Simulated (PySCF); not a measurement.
## NMR shielding calculation of C$_{4}$H$_{12}$Cl$_{4}$O$_{2}$Si

- system: C$_{4}$H$_{12}$Cl$_{4}$O$_{2}$Si (trans-Si(OMe2)2Cl4)
- method: GIAO PBE0/pcSseg-1 NMR shielding, non-relativistic, gas phase (PySCF 2.14.0)

The geometry comes from this level: PBE0-D3(BJ)/def2-SVP. It belongs to a series of runs on one base structure; here: trans, OMe2. Figures and captions count atoms from 1; the log counts them from 0 in places.

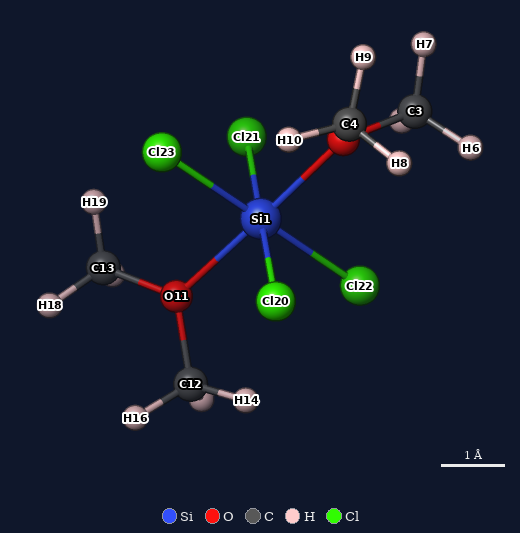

Fig. 1: The structure (ball-and-stick view, seen at a tilt; atoms are numbered from 1 in the order of the input). Bond lengths as drawn: Cl–Si 2.16 to 2.17 Å, C–H 1.09 to 1.10 Å, C–O 1.43 Å and O–Si 1.97 Å.

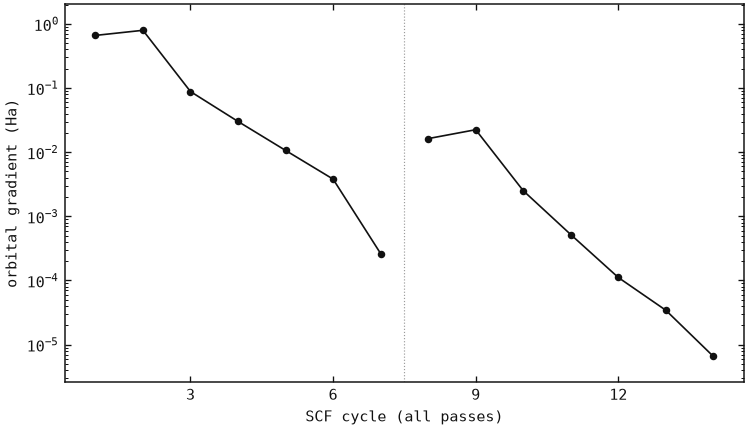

Fig. 2: Convergence of the self-consistent field: orbital gradient against the SCF cycle. The dotted line marks the change from a coarse to the final integration grid. The first 7 cycles use a coarse grid, the final grid takes over at cycle 8, and the field converges after 14 cycles in all.

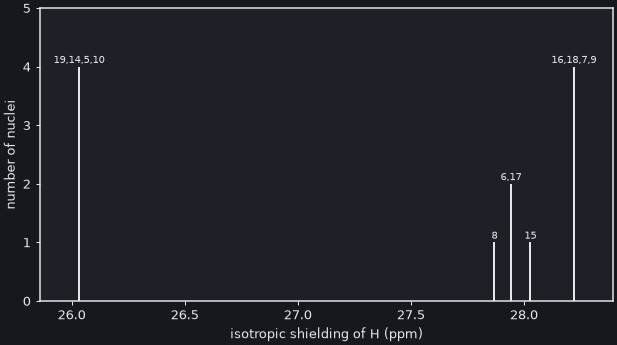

Fig. 3: Isotropic shieldings of the hydrogen nuclei in this fixed geometry, labelled by atom number; shielding grows to the right, so chemical shift grows to the left. The least shielded is H19 (26.0 ppm), the most shielded H9 (28.2 ppm).

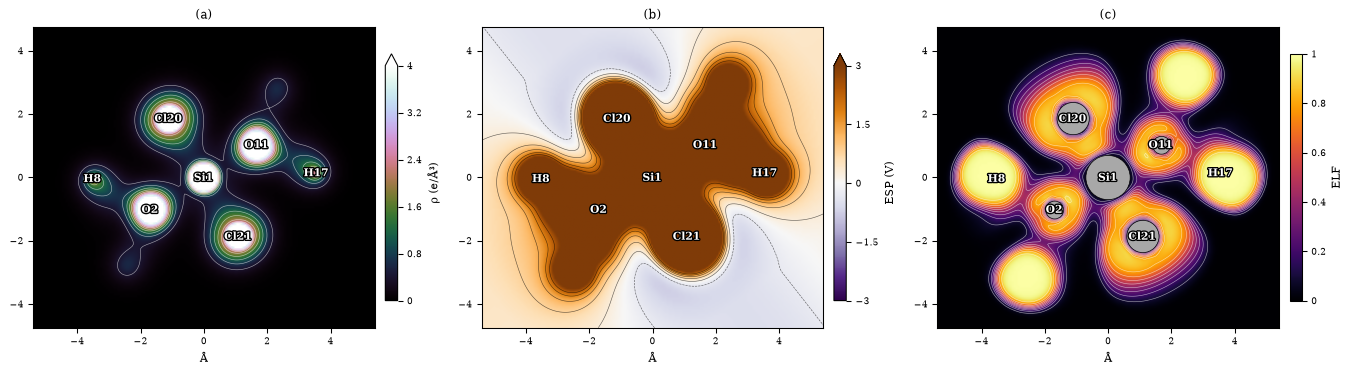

Fig. 4: (a) total electron density; (b) molecular electrostatic potential; (c) ELF on the plane of atoms O11, Si1 and Cl20. Grey discs, where drawn, cover atomic cores. Atoms in the plane: Si, O, H and Cl. Si–Cl (2.16 Å): ρ is about 0.78 e/Å³ halfway; the ELF peaks at about 0.90 between the atoms (a polar covalent bond).

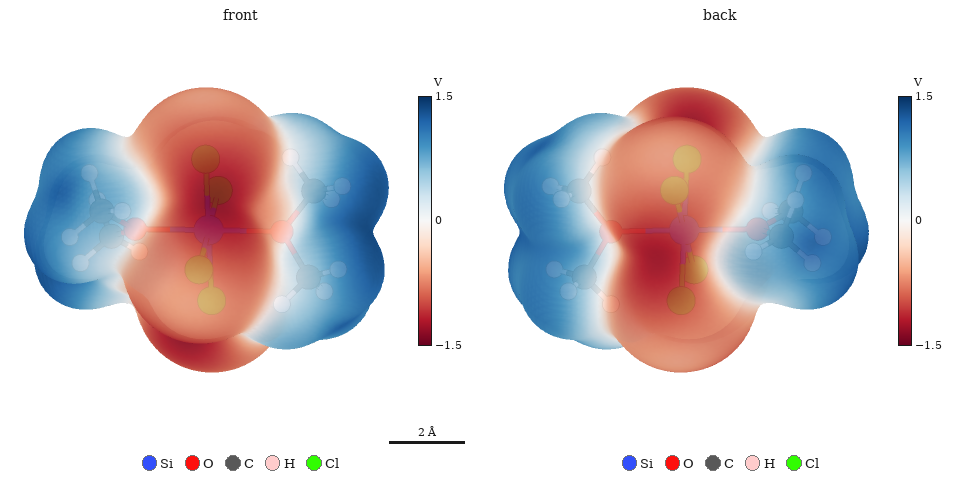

Fig. 5: The molecular electrostatic potential painted on the density surface at 0.002 e/bohr³, seen at a tilt and from behind; the colour scale runs from red (negative) to blue (positive).

The input and output of the run follow.

Input file
```
{"job": {"kind": "nmr", "xc": "PBE0", "basis": "pcSseg-1"}, "charge": 0, "multiplicity": 1}
Si    -0.012245    -0.066981     0.002623
O      0.226384    -0.102553     1.961808
C     -0.425027     0.826804     2.828688
C      1.310117    -0.791025     2.586617
H     -1.288462     1.230074     2.292926
H      0.269933     1.636212     3.095931
H     -0.757221     0.284078     3.725489
H      2.127709    -0.086647     2.797707
H      0.935673    -1.246260     3.514786
H      1.648187    -1.569586     1.897268
O     -0.256063    -0.077513    -1.955173
C      0.362452     0.874548    -2.819965
C     -1.266554    -0.851156    -2.601159
H      1.147304     1.379953    -2.251432
H     -0.387653     1.602245    -3.163165
H      0.801086     0.335384    -3.672365
H     -2.109391    -0.200942    -2.877639
H     -0.825555    -1.319252    -3.493250
H     -1.595866    -1.620844    -1.898081
Cl     2.130769     0.017290    -0.285043
Cl    -2.155208    -0.134531     0.289735
Cl    -0.084803     2.098001     0.021333
Cl     0.061713    -2.227667    -0.019368
```

The first line tells a small driver script what to run in PySCF; the rest is the geometry in Å.

Launched with:
```bash
OMP_NUM_THREADS=2 python <driver script> task.json out
```

What the program printed
```
coarse grid: 22080 points
cycle   1  E = -2439.1316247826  dE =  1.118e+00  |g| = 6.596e-01  |ddm| = 4.135e+00
cycle   2  E = -2439.1037477713  dE =  2.788e-02  |g| = 7.923e-01  |ddm| = 1.560e+00
cycle   3  E = -2439.2360613674  dE = -1.323e-01  |g| = 8.798e-02  |ddm| = 8.736e-01
cycle   4  E = -2439.2377543953  dE = -1.693e-03  |g| = 3.009e-02  |ddm| = 1.278e-01
cycle   5  E = -2439.2379372855  dE = -1.829e-04  |g| = 1.064e-02  |ddm| = 4.074e-02
cycle   6  E = -2439.2379574241  dE = -2.014e-05  |g| = 3.798e-03  |ddm| = 1.142e-02
cycle   7  E = -2439.2379598407  dE = -2.417e-06  |g| = 2.626e-04  |ddm| = 2.903e-03
final grid: 190624 points
cycle   8  E = -2439.3192140352  dE = -5.415e-05  |g| = 1.625e-02  |ddm| = 3.074e-02
cycle   9  E = -2439.3191736758  dE =  4.036e-05  |g| = 2.236e-02  |ddm| = 1.984e-02
cycle  10  E = -2439.3192564404  dE = -8.276e-05  |g| = 2.507e-03  |ddm| = 1.251e-02
cycle  11  E = -2439.3192576608  dE = -1.220e-06  |g| = 5.188e-04  |ddm| = 2.695e-03
cycle  12  E = -2439.3192577236  dE = -6.276e-08  |g| = 1.112e-04  |ddm| = 6.484e-04
cycle  13  E = -2439.3192577264  dE = -2.791e-09  |g| = 3.430e-05  |ddm| = 1.607e-04
cycle  14  E = -2439.3192577266  dE = -2.660e-10  |g| = 6.548e-06  |ddm| = 3.629e-05
converged SCF energy = -2439.3192577266

GIAO shielding tensors (ppm)
atom      isotropic    diamagn.    paramagn.     s11        s22        s33       span
  0 Si     458.664     867.342    -408.678    436.700    437.274    502.017     65.318
  1 O      269.199     405.794    -136.596    221.203    229.052    357.341    136.137
  2 C      121.014     243.358    -122.344     90.894     97.881    174.267     83.372
  3 C      121.188     243.120    -121.932     91.207     97.863    174.493     83.286
  4 H       26.048      29.279      -3.231     21.116     26.477     30.552      9.436
  5 H       27.938      28.604      -0.666     23.615     25.446     34.752     11.137
  6 H       28.227      27.940       0.287     24.204     25.007     35.469     11.265
  7 H       27.870      28.551      -0.681     23.412     25.554     34.643     11.230
  8 H       28.239      27.755       0.485     24.161     25.091     35.466     11.306
  9 H       26.058      29.125      -3.067     21.065     26.446     30.662      9.597
 10 O      269.309     406.049    -136.739    220.548    229.447    357.934    137.386
 11 C      121.343     243.357    -122.014     92.175     97.240    174.616     82.441
 12 C      121.397     243.007    -121.610     92.401     97.230    174.560     82.159
 13 H       26.021      29.316      -3.294     21.185     26.438     30.441      9.256
 14 H       28.029      28.482      -0.453     23.910     25.202     34.975     11.065
 15 H       28.196      28.034       0.161     24.320     24.820     35.448     11.128
 16 H       27.948      28.416      -0.468     23.654     25.342     34.847     11.193
 17 H       28.221      27.764       0.457     24.276     24.938     35.449     11.173
 18 H       26.004      29.096      -3.092     21.128     26.372     30.514      9.386
 19 Cl     664.140    1151.292    -487.151    328.735    704.475    959.211    630.476
 20 Cl     666.500    1151.173    -484.673    330.390    706.165    962.945    632.555
 21 Cl     656.290    1151.580    -495.290    322.314    697.845    948.712    626.399
 22 Cl     676.011    1150.825    -474.814    336.424    716.278    975.331    638.908
```

Key numbers

| quantity | value |
| --- | --- |
| outcome | converged |
| total energy | −2439.319258 hartree |
| HOMO | −7.33 eV |
| LUMO | −0.53 eV |
| dipole moment | 0.36 D |
| isotropic shielding, Si | 458.7 ppm |
| isotropic shielding, O | 269.2 to 269.3 ppm |
| isotropic shielding, C | 121.0 to 121.4 ppm |
| isotropic shielding, H | 26.0 to 28.2 ppm |
| isotropic shielding, Cl | 656.3 to 676.0 ppm |
| hardware | 2 CPU threads, shared host |
| wall time | 91 s (CPU time 3.4 min) |
| peak memory | 2.3 GiB |

Hardware used: 2 threads of Intel Xeon Platinum 8259CL. The machine was shared with other jobs.
